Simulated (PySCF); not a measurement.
**C₂H₁₂BN₂Si₂ (doublet): density, localisation and related maps**

Input file:

```
{"job": {"kind": "epr", "basis": "pcH-1"}, "charge": 0, "multiplicity": 2}
C     -0.906519     2.027749    -0.048404
B     -1.593955     0.631742    -0.344990
N     -1.006365    -0.598620    -0.029005
Si    -1.620301    -2.125505    -0.616563
Si     0.483353    -0.688482     0.944996
N      1.748596    -0.337527    -0.098504
C      2.822766     0.554626    -0.062964
H     -1.161328     2.355114     0.959453
H      0.177754     1.973116    -0.105911
H     -1.242264     2.810479    -0.725260
H     -2.667627     0.622327    -0.830008
H     -0.683865    -2.659833    -1.604650
H     -2.935559    -1.897313    -1.210820
H     -1.736585    -3.019521     0.539709
H      0.213218     0.117313     2.143895
H      0.662239    -2.094115     1.323009
H      3.750485    -0.027168     0.025151
H      2.891296     1.082075    -1.022668
H      2.794858     1.282792     0.756072
```

Launched as:

```sh
OMP_NUM_THREADS=1 python probes_run.py task.json out
```

Geometry: GFN2-xTB.

Theory: UKS B3LYP, pcH-1 on B C H N Si, non-relativistic, mean-field spin-orbit, GIAO in PySCF.

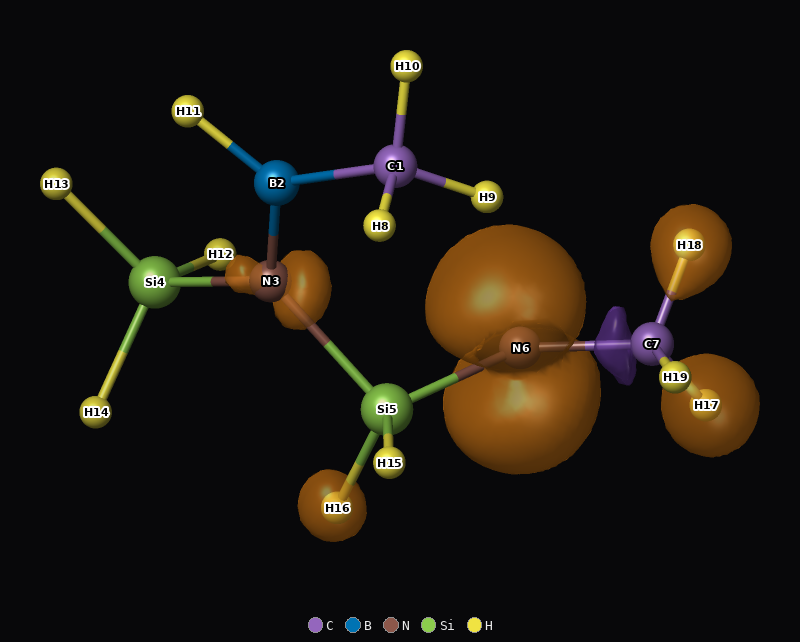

Figure 1. Isosurfaces of the spin density (α minus β) at +0.03 (orange) and −0.03 e/Å³ (purple), seen at an oblique angle.

> Which atoms carry the spin?

The unpaired spin (1 electron) lies mostly on N6 (about 0.7), in electrons by Hirshfeld's partition.

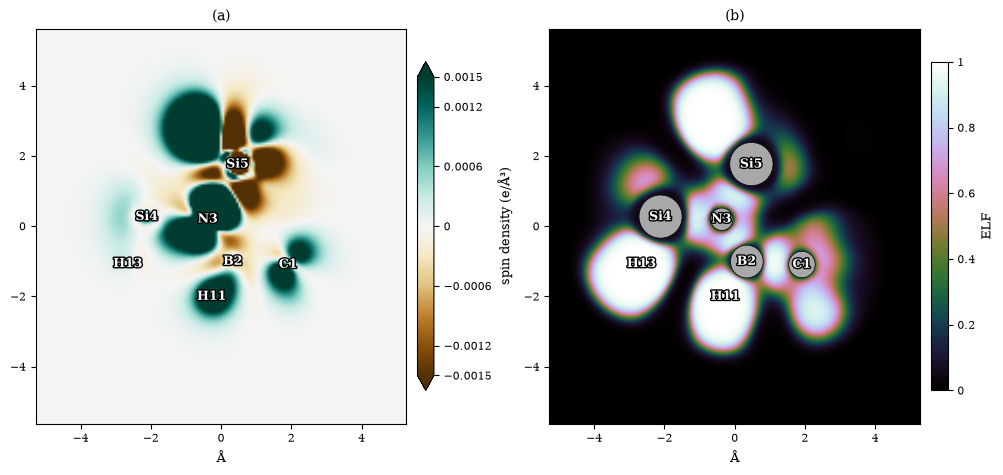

Figure 2. (a) spin density (α minus β); (b) ELF on the plane of atoms B2, N3 and Si5. Grey discs cover the atomic cores in the ELF map.

> Describe what can be read from this map.

- Atoms in the plane: C, B, N, Si and H.
- B–N (1.40 Å): the ELF peaks at about 0.90 between the atoms, as expected for a short, strongly polar bond.
- C–B (1.58 Å): the ELF peaks at about 1 between the atoms: a covalent bond.
- Si–N (1.75 Å): the ELF peaks at about 0.90 between the atoms, as expected for a polar covalent bond.
- B–H (1.18 Å): the ELF climbs to about 1 towards the hydrogen, as it does in any bond to H; an ordinary covalent bond to hydrogen.

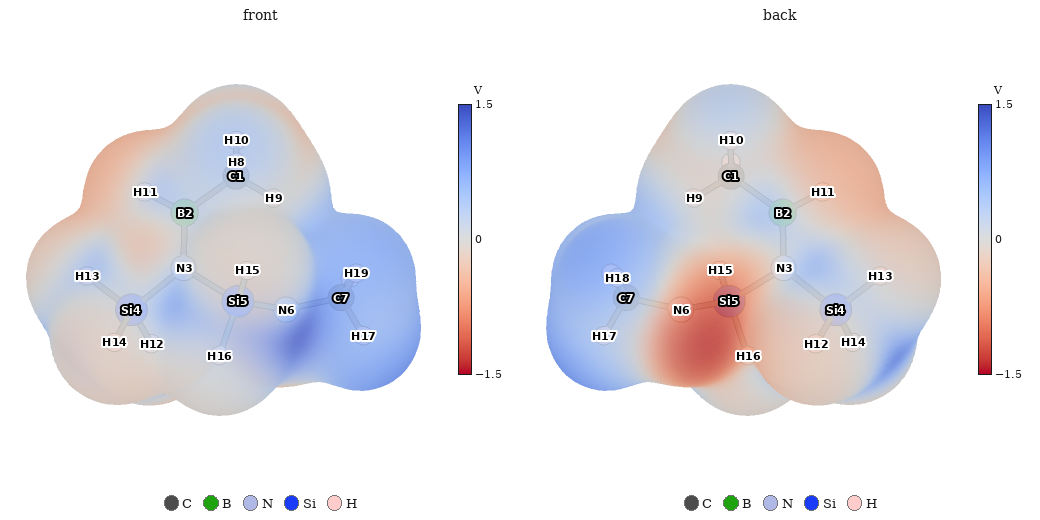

Figure 3. The electrostatic potential painted on the density surface at 0.001 e/bohr³, seen from the front and from behind; the colour scale runs from red (negative) to blue (positive).

> Describe the electrostatic potential map.

The most negative region (about −1.2 V) lies over N6, the most positive (about +1.1 V) over Si5. N6 is the likeliest acceptor of a hydrogen bond.

Cost: the PySCF run behind this (19 atoms in its input) needed 2.1 min (wall time) on one thread of Arm Neoverse V1, with a peak memory of 1.1 GiB. The host was shared with other jobs.
